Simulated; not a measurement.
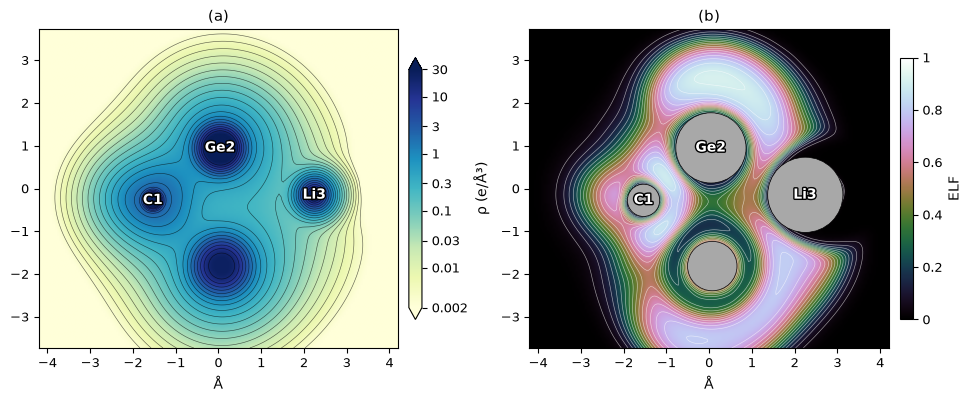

Figure 1: CH3GeLiSn. (a) electron density; (b) ELF on the plane of atoms C1, Ge2 and Li3. Grey discs cover the atomic cores in the ELF map.

Geometry: PBE-D3(BJ)/def2-SVP; core potentials replace the inner electrons of Sn.

These are results of isolated molecule in a Gaussian basis; Kohn-Sham density functional theory, functional PBE0, not measurements.

```xyz
7

C    -1.9710   -0.9962   -0.5068
Ge   -2.5352   -0.1565    1.2144
Li   -4.4879   -1.1813    2.3137
Sn   -3.8831   -2.1319   -0.2030
H    -4.2507   -0.1410    0.6384
H    -1.0748   -1.6326   -0.3747
H    -1.9104   -0.3814   -1.4223
```

What does the map show?

The plane passes through C, Ge and Li nuclei. C–Ge (2.00 Å): ρ at the midpoint is about 0.77 e/Å³; the ELF peaks at about 0.90 in the valence shell of C, 0.7 Å from its nucleus, and is about 0.65 at the midpoint. Li–Ge (2.46 Å): ρ is about 0.27 e/Å³ halfway; the ELF reaches about 0.60 near the midpoint.

The run behind this (7 atoms in its input) took 8.4 s (wall time) on 2 threads of Arm Neoverse V1. Launch command: `dft run input.yaml --threads 2 --pin off --max-ram 4350MiB --events-out events.jsonl --progress --plain --runs-dir runs`. The host was shared with other jobs. The program was a development build.
